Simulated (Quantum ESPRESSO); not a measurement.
**Te L₃-edge XANES of LaTeCl (P4/nmm)**

What does one-electron theory with a core hole give for the Te L₃ edge of LaTeCl (P4/nmm)?

Program: Quantum ESPRESSO 7.5. Level of theory: X-ray absorption near-edge structure, plane-wave PAW LDA, one-electron final states by a Lanczos continued fraction, without spin-orbit coupling. Results are calculated unless marked as measured.

## (1) The structure

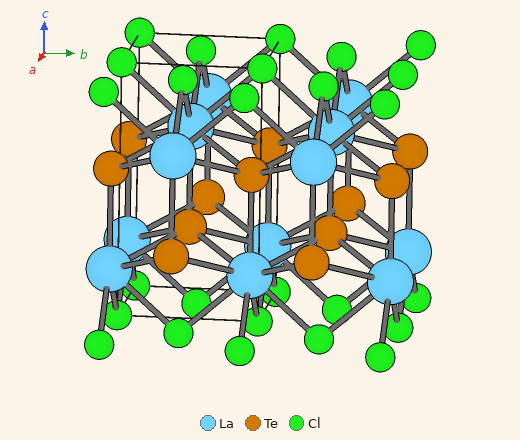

Start, viewed slightly off an axis; lanthanum blue, tellurium orange, chlorine green. 2×2×1 cells are drawn. Some periodic images of atoms are drawn too.

Coordinates:

```cif
data_structure
_symmetry_space_group_name_H-M 'P4/nmm:1'
_symmetry_Int_Tables_number 129
_cell_length_a 4.5552
_cell_length_b 4.5552
_cell_length_c 8.3201
_cell_angle_alpha 90.000
_cell_angle_beta 90.000
_cell_angle_gamma 90.000
_cell_volume 172.64
loop_
_atom_site_label
_atom_site_type_symbol
_atom_site_symmetry_multiplicity
_atom_site_Wyckoff_symbol
_atom_site_fract_x
_atom_site_fract_y
_atom_site_fract_z
_atom_site_occupancy
La1 La 2 c 0.50000 0.00000 0.24090 1
Te1 Te 2 c 0.50000 0.00000 0.63807 1
Cl1 Cl 2 a 0.50000 0.50000 0.00000 1
```

## (2) Ground state of the crystal

The ground state comes first: it tells whether the system has a gap, which decides how the excited electron is treated.

File scf.in:

```
&control
   calculation='scf', prefix='x', pseudo_dir='../pp', outdir='tmp', tprnfor=.true.
/
&system
   ibrav=0, nat=6, ntyp=4, nbnd=29
   ecutwfc=75, ecutrho=560
   occupations='smearing', smearing='mv', degauss=0.015
/
&electrons
   conv_thr=6.0e-08, electron_maxstep=120
   mixing_beta=0.5
/
ATOMIC_SPECIES
La 1.0 La.lda-spfn-kjpaw.UPF
Te3 1.0 Te.lda-n-kjpaw.UPF
Te 1.0 Te.lda-n-kjpaw.UPF
Cl 1.0 Cl.lda-nl-kjpaw.UPF
CELL_PARAMETERS angstrom
  4.55521034 0.00000000 0.00000000
  0.00000000 4.55521034 0.00000000
  0.00000000 0.00000000 8.32011452
ATOMIC_POSITIONS crystal
La   0.50000000 0.00000000 0.24089834
La   0.00000000 0.50000000 0.75910166
Te3  0.50000000 0.00000000 0.63806942
Te   0.00000000 0.50000000 0.36193058
Cl   0.50000000 0.50000000 0.00000000
Cl   0.00000000 0.00000000 0.00000000
K_POINTS automatic
6 6 4 0 0 0
```

File La.lda-spfn-kjpaw.ld1.in:

```
&input
   title='La', zed=57., rel=1, iswitch=3, dft='PZ',
   config='[Xe] 4f0.0 5d1.0 6s1.5 6p0.5'
/
&inputp
   file_pseudopw='La.lda-spfn-kjpaw.UPF', author='',
   lpaw=.true.,
   pseudotype=3,
   lloc=-1,
   rcloc=2.0,
   which_augfun='PSQ',
   rmatch_augfun_nc=.true.,
   nlcc=.true.,
   new_core_ps=.true.,
   rcore=1.1,
   tm=.true.,
   lgipaw_reconstruction=.true., use_paw_as_gipaw=.true.
/
8
5S  1  0  2.00  0.00  1.60  1.70  0.0
6S  2  0  1.50  0.00  1.60  1.70  0.0
5P  2  1  6.00  0.00  1.60  2.00  0.0
6P  3  1  0.50  0.00  1.60  2.00  0.0
5D  3  2  1.00  0.00  1.60  2.00  0.0
5D  3  2 -2.00  2.00  1.60  2.00  0.0
4F  4  3  0.00  0.00  1.00  1.50  0.0
4F  4  3 -2.00  0.20  1.00  1.50  0.0
```

File Te.lda-n-kjpaw.ld1.in:

```
&input
   title='Te', zed=52., rel=1, iswitch=3, dft='PZ',
   config='[Kr] 5s2 5p4 4d10 5d-1'
/
&inputp
   file_pseudopw='Te.lda-n-kjpaw.UPF', author='',
   lpaw=.true.,
   pseudotype=3,
   lloc=-1,
   rcloc=2.1,
   which_augfun='PSQ',
   rmatch_augfun_nc=.true.,
   nlcc=.true.,
   new_core_ps=.true.,
   rcore=1.8,
   tm=.true.,
   lgipaw_reconstruction=.true., use_paw_as_gipaw=.true.
/
6
5S  1  0  2.00  0.00  1.70  2.10  0.0
5S  1  0  0.00  6.30  1.70  2.10  0.0
5P  2  1  4.00  0.00  1.60  2.30  0.0
5P  2  1  0.00  6.30  1.60  2.30  0.0
5D  3  2  0.00  0.50  1.60  2.40  0.0
5D  3  2  0.00  4.30  1.60  2.40  0.0
```

File Cl.lda-nl-kjpaw.ld1.in:

```
&input
   title='Cl', zed=17., rel=1, iswitch=3, dft='PZ',
   config='[Ne] 3s2 3p5 3d-1'
/
&inputp
   file_pseudopw='Cl.lda-nl-kjpaw.UPF', author='',
   lpaw=.true.,
   pseudotype=3,
   lloc=2,
   which_augfun='PSQ',
   rmatch_augfun_nc=.true.,
   nlcc=.true.,
   new_core_ps=.true.,
   rcore=1.3,
   tm=.true.,
   lgipaw_reconstruction=.true., use_paw_as_gipaw=.true.
/
5
3S  1  0  2.00  0.00  1.20  1.30  0.0
3S  1  0  0.00  6.20  1.20  1.30  0.0
3P  2  1  5.00  0.00  1.30  1.60  0.0
3P  2  1  0.00  3.20  1.30  1.60  0.0
3D  3  2  0.00  1.50  1.10  1.10  0.0
```

Launch:

```console
OMP_NUM_THREADS=1 mpirun --oversubscribe --bind-to none -np 4 pw.x -nk 4 -in scf.in > scf.out
```

Log:

```text
     [... banner and references ...]
using ibrav=0 with symmetry is DISCOURAGED, use correct ibrav instead

     G-vector sticks info
     --------------------

     Using Slab Decomposition

     bravais-lattice index     =            0
     lattice parameter (alat)  =       8.6081  a.u.
     unit-cell volume          =    1165.0452 (a.u.)^3
     number of atoms/cell      =            6
     number of atomic types    =            4
     number of electrons       =        48.00
     number of Kohn-Sham states=           29
     kinetic-energy cutoff     =      75.0000  Ry
     charge density cutoff     =     560.0000  Ry
     scf convergence threshold =      6.0E-08
     mixing beta               =       0.5000
     number of iterations used =            8  plain     mixing
     Exchange-correlation= SLA  PZ   NOGX NOGC
                           (   1   1   0   0   0   0   0)

     celldm(1)=   8.608100  celldm(2)=   0.000000  celldm(3)=   0.000000
     celldm(4)=   0.000000  celldm(5)=   0.000000  celldm(6)=   0.000000

     crystal axes: (cart. coord. in units of alat)
               a(1) = (   1.000000   0.000000   0.000000 )
               a(2) = (   0.000000   1.000000   0.000000 )
               a(3) = (   0.000000   0.000000   1.826505 )

     reciprocal axes: (cart. coord. in units 2 pi/alat)
               b(1) = (  1.000000  0.000000  0.000000 )
               b(2) = (  0.000000  1.000000  0.000000 )
               b(3) = (  0.000000  0.000000  0.547494 )

     PseudoPot. #1 for La:     Pseudo is Projector augmented-wave + core cor, Zval = 11.0

     PseudoPot. #2 for Te:     Pseudo is Projector augmented-wave + core cor, Zval =  6.0

     PseudoPot. #3 for Te:     Pseudo is Projector augmented-wave + core cor, Zval =  6.0

     PseudoPot. #4 for Cl:     Pseudo is Projector augmented-wave + core cor, Zval =  7.0

     atomic species   valence    mass     pseudopotential
     La               11.00     1.00000     La( 1.00)
     Te3               6.00     1.00000     Te( 1.00)
     Te                6.00     1.00000     Te( 1.00)
     Cl                7.00     1.00000     Cl( 1.00)

      8 Sym. Ops. (no inversion) found ( 4 have fractional translation)

   Cartesian axes

     site n.     atom                  positions (alat units)
         1        La     tau(   1) = (   0.5000000   0.0000000   0.4400020  )
         2        La     tau(   2) = (   0.0000000   0.5000000   1.3865030  )
         3        Te3    tau(   3) = (   0.5000000   0.0000000   1.1654370  )
         4        Te     tau(   4) = (   0.0000000   0.5000000   0.6610680  )
         5        Cl     tau(   5) = (   0.5000000   0.5000000   0.0000000  )
         6        Cl     tau(   6) = (   0.0000000   0.0000000   0.0000000  )

     number of k points=    30  Marzari-Vanderbilt smearing, width (Ry)=  0.0150
                       cart. coord. in units 2pi/alat
        k(    1) = (   0.0000000   0.0000000   0.0000000), wk =   0.0138889
        k(    2) = (   0.0000000   0.0000000   0.1368734), wk =   0.0277778
        k(    3) = (   0.0000000   0.0000000  -0.2737469), wk =   0.0138889
        k(    4) = (   0.0000000   0.1666667   0.0000000), wk =   0.0555556
        k(    5) = (   0.0000000   0.1666667   0.1368734), wk =   0.1111111
[...]
k(   28) = (  -0.5000000  -0.5000000   0.0000000), wk =   0.0138889
        k(   29) = (  -0.5000000  -0.5000000   0.1368734), wk =   0.0277778
        k(   30) = (  -0.5000000  -0.5000000  -0.2737469), wk =   0.0138889

     Dense  grid:   260719 G-vectors     FFT dimensions: (  72,  72, 120)

     Smooth grid:   102243 G-vectors     FFT dimensions: (  48,  48,  90)

     Initial potential from superposition of free atoms

     starting charge      47.9466, renormalised to      48.0000
     Starting wfcs are   56 randomized atomic wfcs
     Checking if some PAW data can be deallocated...

[...]
-7.2594  -7.1536  -2.3760  -1.8291   2.8566   2.8566   3.1453   3.6000
     5.1823   5.1823   5.5160   6.4295   6.4295   7.9397   7.9397   7.9659
     8.5460   9.6206   9.8478   9.8574   9.8578

          k = 0.0000 0.0000 0.1369 ( 12771 PWs)   bands (ev):

   -24.7920 -24.7870  -9.2419  -8.4548  -8.3980  -8.3980  -8.3724  -8.3724
    -7.2235  -7.1535  -2.4436  -1.7763   2.8585   2.8585   3.1229   3.5964
[...]
8.6930   9.4821   9.8591   9.8639   9.8657

          k = 0.0000 0.0000-0.2737 ( 12804 PWs)   bands (ev):

[...]
8.9742   9.2015   9.8654   9.8712   9.8963

          k = 0.0000 0.1667 0.0000 ( 12776 PWs)   bands (ev):

[...]
9.0369   9.6453   9.8688   9.8700   9.8782

          k = 0.0000 0.1667 0.1369 ( 12764 PWs)   bands (ev):

[...]
9.1504   9.5558   9.8466   9.8664   9.8840

          k = 0.0000 0.1667-0.2737 ( 12758 PWs)   bands (ev):

[...]
k = 0.0000 0.3333 0.0000 ( 12770 PWs)   bands (ev):

[...]
k = 0.0000 0.3333-0.2737 ( 12766 PWs)   bands (ev):

[...]
k = 0.0000-0.5000 0.0000 ( 12752 PWs)   bands (ev):

[...]
k = 0.0000-0.5000 0.1369 ( 12788 PWs)   bands (ev):

[...]
k = 0.0000-0.5000-0.2737 ( 12752 PWs)   bands (ev):

[...]
k = 0.1667 0.1667-0.2737 ( 12764 PWs)   bands (ev):

[...]
k = 0.1667 0.3333 0.1369 ( 12778 PWs)   bands (ev):

[...]
k = 0.1667 0.3333-0.2737 ( 12758 PWs)   bands (ev):

[...]
k = 0.1667-0.5000 0.0000 ( 12782 PWs)   bands (ev):

[...]
k = 0.1667-0.5000 0.1369 ( 12794 PWs)   bands (ev):

[...]
k = 0.1667-0.5000-0.2737 ( 12788 PWs)   bands (ev):

[...]
k = 0.3333 0.3333 0.0000 ( 12803 PWs)   bands (ev):

[...]
k = 0.3333 0.3333 0.1369 ( 12789 PWs)   bands (ev):

[...]
k = 0.3333 0.3333-0.2737 ( 12778 PWs)   bands (ev):

[...]
k = 0.3333-0.5000 0.0000 ( 12804 PWs)   bands (ev):

[...]
k = 0.3333-0.5000 0.1369 ( 12794 PWs)   bands (ev):

[...]
k = 0.3333-0.5000-0.2737 ( 12812 PWs)   bands (ev):

[...]
k =-0.5000-0.5000 0.0000 ( 12824 PWs)   bands (ev):

[...]
9.7455   9.7456   9.9173   9.9204   9.9246

          k =-0.5000-0.5000 0.1369 ( 12784 PWs)   bands (ev):

[...]
9.7696   9.7700   9.8868   9.8902   9.9306

          k =-0.5000-0.5000-0.2737 ( 12816 PWs)   bands (ev):

   -24.7755 -24.7752  -8.9657  -8.9657  -8.5272  -8.5272  -8.4456  -8.4454
    -7.0700  -7.0700  -1.9109  -1.9108   2.3335   2.3335   3.6981   3.6981
     5.0893   5.0893   5.5772   5.5772   6.7689   6.7689   7.0456   7.0456
     9.8069   9.8072   9.8511   9.8516   9.8840

     the Fermi energy is     8.4187 ev

     WARNING: integrated charge=    48.00297817, expected=    48.00000000

!    total energy              =   -1747.37892564 Ry
     total all-electron energy =    -62945.934717 Ry
     estimated scf accuracy    <       0.00000005 Ry
     smearing contrib. (-TS)   =       0.00003480 Ry
     internal energy E=F+TS    =   -1747.37896044 Ry

     The total energy is F=E-TS. E is the sum of the following terms:
     one-electron contribution =     -14.24696562 Ry
     hartree contribution      =      32.62027875 Ry
     xc contribution           =    -190.87503913 Ry
     ewald contribution        =    -190.96370502 Ry
     one-center paw contrib.   =   -1383.91352942 Ry

     convergence has been achieved in  11 iterations

     Forces acting on atoms (cartesian axes, Ry/au):

     atom    1 type  1   force =     0.00000000    0.00000000   -0.00525095
     atom    2 type  1   force =     0.00000000    0.00000000    0.00525345
     atom    3 type  2   force =     0.00000000    0.00000000    0.00067489
     atom    4 type  3   force =     0.00000000    0.00000000   -0.00065512
     atom    5 type  4   force =     0.00000000    0.00000000   -0.00001114
     atom    6 type  4   force =     0.00000000    0.00000000   -0.00001114

     Total force =     0.007487     Total SCF correction =     0.000271

     XML data file, charge density, pseudopotentials, collected wavefunctions

=------------------------------------------------------------------------------=
   JOB DONE.
=------------------------------------------------------------------------------=
```

Wall time 62 s (4 MPI ranks of AMD EPYC 9R45, shared host); peak memory 0.83 GiB.

Absorbing atoms carry a label of their own (element plus a letter or digit), as the spectrum program needs them as separate species.

The mesh shows a gap of 0.58 eV, so the hole is first treated in a charged cell, without the excited electron.

## (3) Spectrum without a core hole, Te atom 3

This cheap baseline ignores the attraction of the hole: it shows the absorber's empty states as they are in the ground state.

The absorber has 1 La at 3.30 Å and 4 La at 3.37 Å (5-fold, site symmetry 4mm).

File xspectra.in:

```
&input_xspectra
   calculation='xanes_dipole', edge='L3'
   prefix='x', outdir='tmp', xiabs=2, xe0=8.256
   xonly_plot=.false., x_save_file='xanes.sav'
   xniter=3000, xcheck_conv=20, xerror=0.005
   xcoordcrys=.false., xepsilon(1)=1, xepsilon(2)=0, xepsilon(3)=0
/
&plot
   xnepoint=501, xemin=-10, xemax=70, terminator=.true., cut_occ_states=.true.
   xgamma=0.4
/
&pseudos
   filecore='../Te.wfc'
/
&cut_occ
   cut_desmooth=0.1, cut_stepl=0.05, cut_stepu=0.05, cut_ierror=1e-5
/
4 4 2 0 0 0
```

Launch:

```console
OMP_NUM_THREADS=1 mpirun --oversubscribe --bind-to none -np 4 xspectra.x -nk 4 -in xspectra.in > xspectra.out
```

Log:

```text
     [... banner and references ...]
Reading input_file

     calculation: xanes_dipole

     xepsilon  [cartesian coordinates]:   1.000000   0.000000   0.000000

     xonly_plot: FALSE
        => complete calculation: Lanczos + spectrum plot

     filecore (core-wavefunction file): ../Te.wfc

     main plot parameters:
        cut_occ_states: TRUE
        gamma_mode:  constant
        -> using xgamma [eV]:  0.40
        xemin [eV]: -10.00
        xemax [eV]:  70.00
        xnepoint:  501
        xe0 [eV]:   8.256000 (energy zero read in input file)

[...]
Results of STEP 1 successfully written in x_save_file
     x_save_file name:
     ->  xanes.sav
     x_save_file version:  2

     ... End STEP 1 ...

     ... Begin STEP 2 ...

     The spectrum is calculated using the following parameters:
        xe0 [eV]:    8.2560
        the occupied states are elimintate from the spectrum
        xemin [eV]: -10.00
        xemax [eV]:  70.00
        xnepoint:  501
        constant broadening parameter [eV]:    0.400
        Core level energy [eV]:  -4341.
         (from electron binding energy of neutral atoms in X-ray data booklet)

     Cross-section successfully written in xanes.dat

     ... End STEP 2 ...

                                END JOB XSpectra
```

Wall time 4 min (4 MPI ranks); peak memory 0.7 GiB; 16 min of CPU time.

The core hole lives too briefly for so narrow a line (tabulated full width 3.0 eV). The run keeps xgamma small, and the tables are broadened afterwards: Lorentzian half width 1.48 eV up to 4 eV, rising linearly to 1.75 eV at 25 eV (not a setting of the program: the run's 0.4 eV curve was folded afterwards with a further Lorentzian).

The Te L₃ spectrum, Te atom 3, no core hole (energy from the lowest empty level; intensity scaled to a mean of 1 over the first 20 eV; folded afterwards to Lorentzian half width 1.48 eV up to 4 eV, rising linearly to 1.75 eV at 25 eV; the points at xe0, where the cut of filled states can leave a spike, are interpolated; polarised curves are means over the symmetry-equivalent atoms):

```tsv
E (eV)	isotropic	ε ⊥ c	ε ∥ c
-2.0	0.25	0.25	0.25
-0.5	0.46	0.47	0.45
1.0	1.01	1.01	1.00
2.5	1.83	1.82	1.87
4.0	1.78	1.78	1.78
5.5	1.17	1.17	1.17
7.0	0.91	0.91	0.91
8.5	0.87	0.88	0.87
10.0	0.82	0.83	0.82
11.5	0.75	0.75	0.74
13.0	0.76	0.76	0.76
14.5	0.78	0.77	0.79
16.0	0.80	0.80	0.81
17.5	0.82	0.83	0.82
19.0	0.81	0.82	0.78
20.5	0.80	0.80	0.80
22.0	0.82	0.81	0.84
23.5	0.85	0.84	0.85
25.0	0.85	0.86	0.83
26.5	0.85	0.86	0.84
28.0	0.84	0.84	0.84
29.5	0.84	0.83	0.85
31.0	0.85	0.83	0.88
```

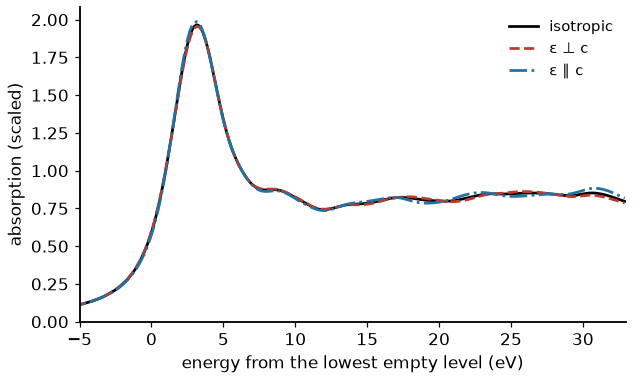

The Te L₃ edge, Te atom 3, no core hole: main maxima at 3.2 eV.

Main maxima below 30 eV (height): 3.2 eV (1.97). At an L edge the dipole rule selects empty d and s states; the absorber's d shell is nominally full, so the onset shows only d character mixed into the empty bands.

## (4) Supercell without a hole, the energy reference

The photon energy needs a difference of total energies, so the cell and mesh of the coming hole run are first run without a hole.

File scf.in:

```
&control
   calculation='scf', prefix='x', pseudo_dir='../pp', outdir='tmp', tprnfor=.true.
/
&system
   ibrav=0, nat=12, ntyp=3, nbnd=52
   ecutwfc=75, ecutrho=560
   occupations='fixed'
/
&electrons
   conv_thr=1.2e-07, electron_maxstep=120
   mixing_beta=0.5
/
ATOMIC_SPECIES
La 1.0 La.lda-spfn-kjpaw.UPF
Te 1.0 Te.lda-n-kjpaw.UPF
Cl 1.0 Cl.lda-nl-kjpaw.UPF
CELL_PARAMETERS angstrom
  -4.55521034 4.55521034 0.00000000
  -4.55521034 -4.55521034 0.00000000
  4.55521034 0.00000000 8.32011452
ATOMIC_POSITIONS crystal
La   0.87044917 0.87044917 0.24089834
La   0.37044917 0.37044917 0.24089834
La   0.62955083 0.12955083 0.75910166
La   0.12955083 0.62955083 0.75910166
Te   0.06903471 0.06903471 0.63806942
Te   0.56903471 0.56903471 0.63806942
Te   0.43096529 0.93096529 0.36193058
Te   0.93096529 0.43096529 0.36193058
Cl   0.00000000 0.50000000 0.00000000
Cl   0.50000000 0.00000000 0.00000000
Cl   0.00000000 0.00000000 0.00000000
Cl   0.50000000 0.50000000 0.00000000
K_POINTS automatic
3 3 3 0 0 0
```

Launch:

```console
OMP_NUM_THREADS=1 mpirun --oversubscribe --bind-to none -np 4 pw.x -nk 4 -in scf.in > scf.out
```

Log:

```text
     [... banner and references ...]
[banner, memory and clock lines left out]
Found identity + (  0.5000  0.5000  0.0000) symmetry
     This is a supercell, fractional translations are disabled
     using ibrav=0 with symmetry is DISCOURAGED, use correct ibrav instead

     G-vector sticks info

     bravais-lattice index     =            0
     lattice parameter (alat)  =      12.1737  a.u.
     unit-cell volume          =    2330.0904 (a.u.)^3
     number of atoms/cell      =           12
[...]
Forces acting on atoms (cartesian axes, Ry/au):

     atom    1 type  1   force =    -0.00000104    0.00000000   -0.00577771
     atom    2 type  1   force =     0.00000104    0.00000000   -0.00577771
     atom    3 type  1   force =     0.00000000    0.00000104    0.00577771
[...]
atom   11 type  3   force =     0.00000000    0.00000000    0.00000000
     atom   12 type  3   force =     0.00000000    0.00000000    0.00000000

     Total force =     0.011808     Total SCF correction =     0.000329

     XML data file, charge density, pseudopotentials, collected wavefunctions
[key lines of the parts left out:]
!    total energy              =   -3494.75963890 Ry
convergence has been achieved in  12 iterations
```

It took 95 s on 4 MPI ranks; peak memory 1.6 GiB; 6.3 min of CPU time.

Reference energy: -1712846.167 eV with the cores included.

(Part 1 of 4 ends here.)

[Banner, clock and machine lines of the logs are left out without a mark of their own.]

[Logs are printed without paths, hosts, clocks, repeated set-up lines and the standing remarks that a program may print on its own settings, such as how far it seeks lower states.]

[Hosts, paths, dates, database ids (printed as entryN), source tags and the programs' standing remarks are cut or masked in the printed files.]

[Lists of maxima count a maximum above −3 eV only where it reaches 4 % of the highest in the window and stands out from its surroundings by 2 % of it (1.5 % where it reaches 55 %); shoulders and weaker maxima are passed over, and of the rest the first, up to two pre-edge ones and the few strongest are named.]
